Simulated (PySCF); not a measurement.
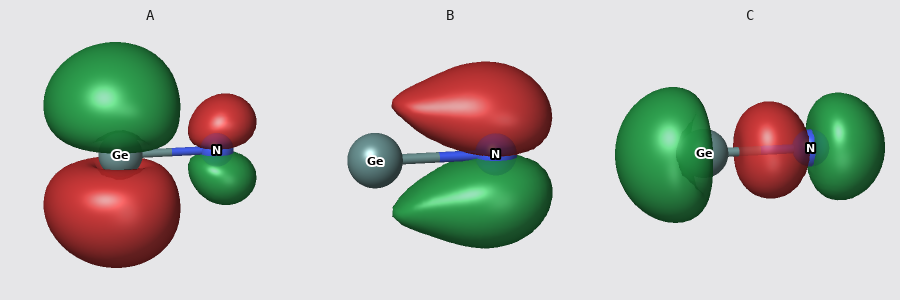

The picture shows: GeN (charge +1, triplet). Three frontier α-spin orbitals, each drawn at the value that holds 80 % of its norm (green and red are the two phases), in no order; of a degenerate pair one member is drawn.

These are results of PBE0/def2-TZVPPD, non-relativistic Hamiltonian with scalar-relativistic core potentials where named, at a bond length of 1.909 Å in PySCF, not measurements.

> Label each orbital by symmetry, say whether it is occupied, and order them by energy.

Orbital B: π, occupied in this spin, −16.74 eV; mainly on N (90 %).
Orbital C: σ, occupied in this spin, −15.31 eV; shared between the atoms (Ge 45 %, N 55 %).
Orbital A: π, empty in this spin, −9.78 eV; mainly on Ge (90 %).
